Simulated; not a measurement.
CH$_{5}$FNSi: several calculations on one system

**1. Relaxation**

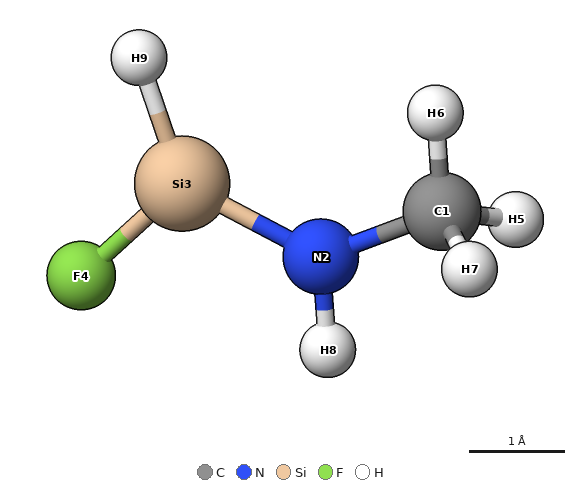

This is the input geometry for a relaxation of CH₅FNSi (charge +1). The picture is a ball-and-stick view, seen at a tilt.

The run was meant to prepare an end point of a later path (torsion) calculation, from a guessed geometry; whether the relaxed structure still is that end point isn't judged here.

The calculation used an electronic-structure code, RKS B3LYP/6-31G*.

Input
```yaml
crystal:
  periodic: [false, false, false]
  atoms:
    - { symbol: C, position_ang: [-0.57087, 0.76121, -0.89373] }
    - { symbol: "N", position_ang: [0.16236, -0.34126, -0.26782] }
    - { symbol: Si, position_ang: [0.55458, -0.62978, 1.3206] }
    - { symbol: F, position_ang: [1.35752, -1.97192, 1.4623] }
    - { symbol: H, position_ang: [-1.4496, 0.3737, -1.40854] }
    - { symbol: H, position_ang: [-0.89044, 1.48733, -0.15326] }
    - { symbol: H, position_ang: [0.06653, 1.25912, -1.62353] }
    - { symbol: H, position_ang: [0.45965, -1.02659, -0.97097] }
    - { symbol: H, position_ang: [0.31028, 0.08819, 2.53495] }
total_charge: 1
basis:
  gaussian: { orbitals: "6-31G*" }
hamiltonian:
  xc: b3lyp
relax:
  f_tol: 0.015
  max_steps: 40
```

Launched with:
```bash
dft run input.yaml --threads 1 --pin off --max-ram 2048MiB --backend cpu --events-out ev --progress --plain --runs-dir out
```

> What does the optimiser find from here?

The atom that moves furthest after the best rigid fit is H9 (0.25 Å). By element the largest moves are H 0.25 Å, F 0.13 Å, Si 0.10 Å, N 0.08 Å, C 0.04 Å. Among the contacts that change: Si3–H9 1.432 → 1.461 Å, C1–N2 1.465 → 1.488 Å, N2–Si3 1.661 → 1.641 Å, N2–H8 1.026 → 1.021 Å. Among the angles between lasting bonds that change: N2–Si3–H9 133.1° → 123.1°, N2–Si3–F4 110.8° → 118.6°, C1–N2–Si3 131.1° → 127.3°. The energy falls by 9.98 kJ/mol in 7 geometry steps. Largest force component: 1.5 eV/Å at the start, 0.0049 eV/Å at the end. The run took 30 s on 1 thread of Arm Neoverse V1, on a shared host, peak memory 0.16 GiB.

Final geometry:

```xyz
9

C    -0.5701    0.7685   -0.8575
N     0.1848   -0.3948   -0.3190
Si    0.5785   -0.6878    1.2473
F     1.3847   -1.9859    1.5884
H    -1.4751    0.4092   -1.3522
H    -0.8490    1.4449   -0.0469
H     0.0600    1.3041   -1.5709
H     0.4743   -1.0655   -1.0320
H     0.2118    0.2072    2.3429
```

After the run, drawn alike:

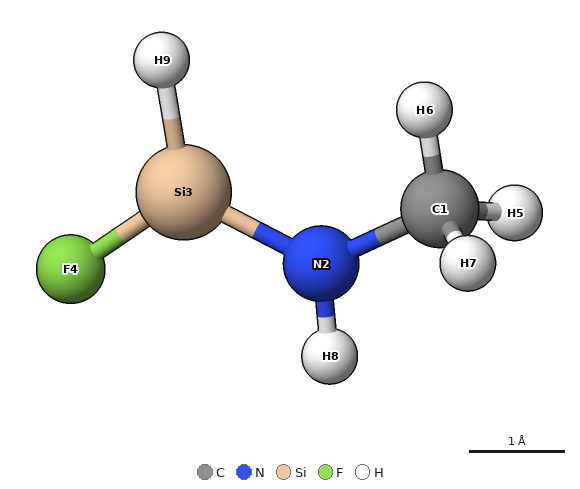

**2. Relaxation**

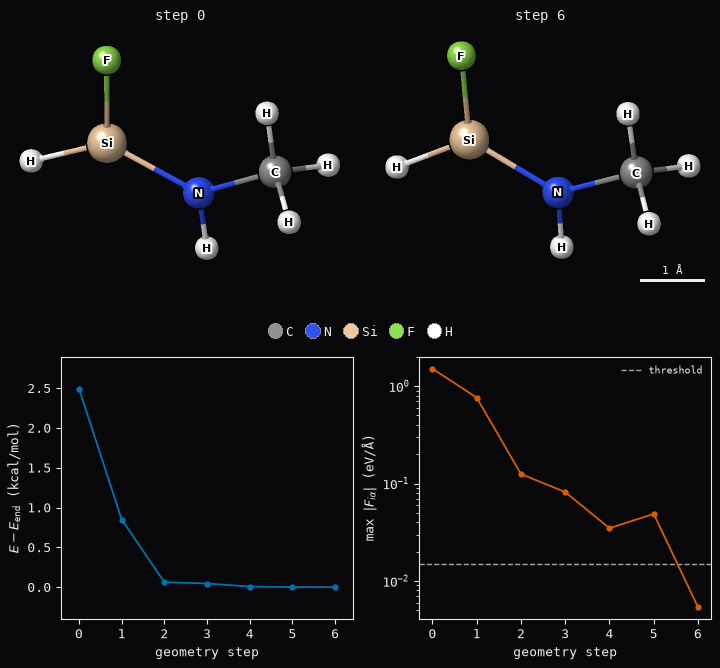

First and last geometry of a relaxation of CH5FNSi (charge +1), with the history of the run. The picture is a ball-and-stick view, seen at a tilt.

The run was meant to prepare an end point of a later path (torsion) calculation, from a guessed geometry; whether the relaxed structure still is that end point isn't judged here.

Method: RKS B3LYP/6-31G*. Settings: no spin polarisation; force threshold 0.015 eV/Å; at most 40 steps.

**Read the history and describe the run.**

It converged. The atom that moves furthest after the best rigid fit is an H atom (0.14 Å). By element the largest moves are H 0.14 Å, F 0.11 Å, Si 0.08 Å, C 0.02 Å, N 0.01 Å. Some distances before and after: H–Si 1.432 → 1.462 Å, C–N 1.465 → 1.488 Å, N–Si 1.661 → 1.641 Å, H–N 1.026 → 1.021 Å. Among the angles between lasting bonds that change: N–Si–H 133.1° → 123.3°, N–Si–F 110.8° → 118.5°, C–N–H 110.8° → 113.8°. Over 6 geometry steps the energy falls by 2.50 kcal/mol. The largest force component goes from 1.5 to 0.0054 eV/Å.

**3. Path**

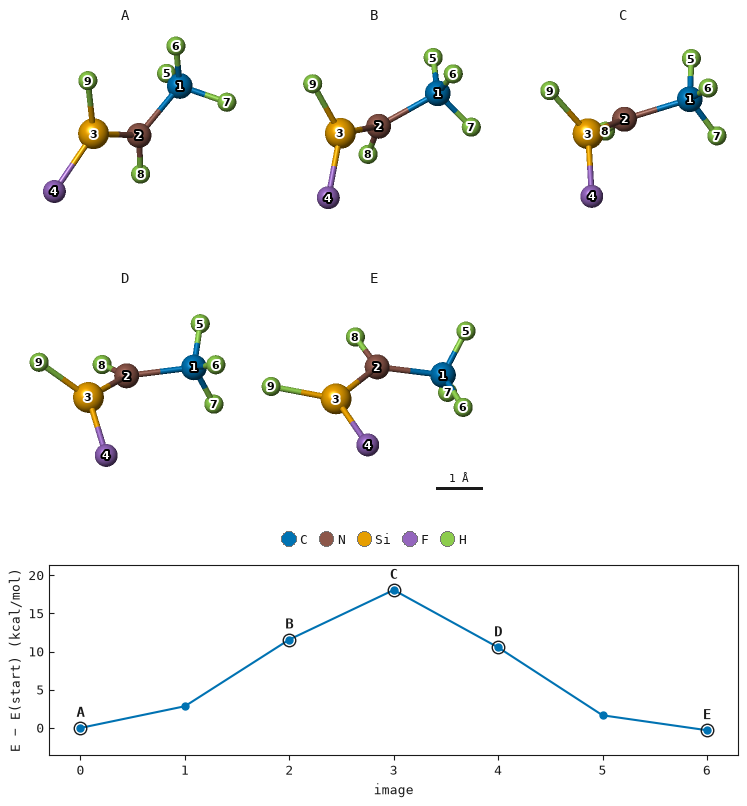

A search for the minimum-energy path of CH5FNSi (charge +1) by the nudged elastic band. Images are numbered from 0 (start) to 6 (end). Frames A to E are images 0, 2, 3, 4, 6. The picture is a ball-and-stick view, seen from a free direction.

These are results of an electronic-structure code, RKS B3LYP/6-31G*, not measurements. Run with 5 movable images; climbing image; force threshold 0.05 eV/Å; iteration limit 60; starting path by image-dependent pair potential.

What happens along the path, and what is the barrier?

Answer. The motion is a rotation about the N2–Si3 bond by about 180°. No bond forms or breaks between the ends. Among the angles between lasting bonds that change up to the highest image: F4–Si3–H9 118.3° → 110.8°, N2–Si3–F4 118.6° → 123.4°. Forward barrier 18.1 kcal/mol, backward barrier 18.4 kcal/mol, with image 3 at the top; the reaction energy is −0.3 kcal/mol. The band converged in 7 iterations, with a climbing image at the top.
